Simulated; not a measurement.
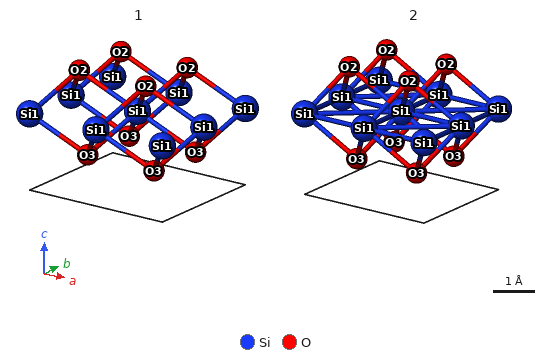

Two geometries of a slab of composition SiO2 (coarse preliminary run), drawn at one scale. One is the start of a relaxation, the other its converged end. The picture is a ball-and-stick view of the 2 × 2 repeat of the cell, outlined in the plane, without the vacuum, seen slightly off an axis.

All numbers below come from DFT PBE+D3(BJ), scalar-relativistic, plane waves, PAW. Settings: plane-wave cutoff 420 eV; k-point mesh 9 × 9 × 1; occupations gaussian; smearing width 0.1 eV; no spin polarisation; cell and atoms relaxed; force threshold 0.05 eV/Å; at most 80 steps.

Which one is relaxed?

Structure 1 is the relaxed one. The energy falls by 1.458 eV per cell of the calculation in 8 accepted moves (11 points after the start). Largest force component: 1.2 eV/Å at the start, 0.00015 eV/Å at the end. At 3 points the geometry stayed and the basis and grid were re-selected for the new cell (energy shift of 0.106 eV per cell of the calculation at most each time). The largest moves relative to the cell and the layer's centre, 0.11 Å, are those of O2 and O3. O3 goes along the normal (+c). Si stays in place. In the plane the drawn cell goes a 4.834 → 5.377 Å (+11.2 %), b 4.834 → 5.377 Å (+11.2 %). Some distances before and after: Si1–Si1 2.417 → 2.689 Å, Si1–O2 1.731 → 1.803 Å. Among the angles between lasting bonds that change: O2–Si1–O3 91.5° → 83.6°, Si1–O3–Si1 88.5° → 96.4°, O2–Si1–O2 88.5° → 96.4°.

Cost: a run of the PBE+D3(BJ) cell relaxation behind this (3 atoms in its input) took 54 s on one thread of AMD EPYC 7R43 (Zen 3), with a peak memory of 0.46 GiB. Command: `dft run input.yaml --threads 1 --pin off --max-ram 2560MiB --backend cpu --events-out ev --progress --plain --runs-dir out`. The host was shared, so the time is rough. The program was a development build.
